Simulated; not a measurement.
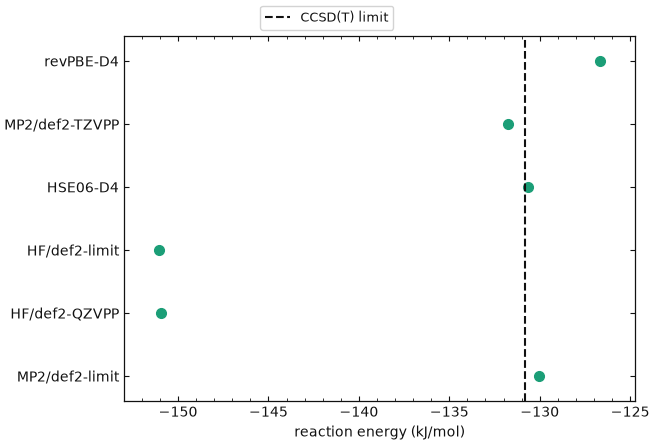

Electronic reaction energy of C₂H₆BBrO (CCB(O)Br) + SiH₄O (O[SiH3]) → BSiH₄O₂Br (OB(Br)O[SiH3]) + C₂H₆ (CC) (SMILES in brackets) at several levels (functionals in def2-TZVPP unless a basis is named), isolated molecules at PBE0-D4 triple-zeta geometries, minima by their frequencies, no zero-point or thermal terms. The line is frozen-core CCSD(T) at the basis limit (MP2 extrapolated from triple and quadruple zeta, plus CCSD(T) less MP2 in a smaller set). The distance of MP2/def2-TZVPP to the limit includes basis error.

**Which level comes closest to the line (CCSD(T) limit), and which misses most?**

Closest HSE06-D4 (−130.6 kJ/mol), against −130.8 kJ/mol; farthest HF/def2-limit (−151.1 kJ/mol).

**Give the values.**

```csv
level,kJ/mol,less CCSD(T) limit
revPBE-D4,−126.7,4.1
MP2/def2-TZVPP,−131.8,−0.9
HSE06-D4,−130.6,0.2
HF/def2-limit,−151.1,−20.2
HF/def2-QZVPP,−151.0,−20.1
MP2/def2-limit,−130.0,0.8
CCSD(T) limit,−130.8,0.0
```

Caveats: no scalar relativity up to krypton; outer-core shells are correlated without core-valence functions, which makes the correlated values less sure; one conformer of each flexible molecule.
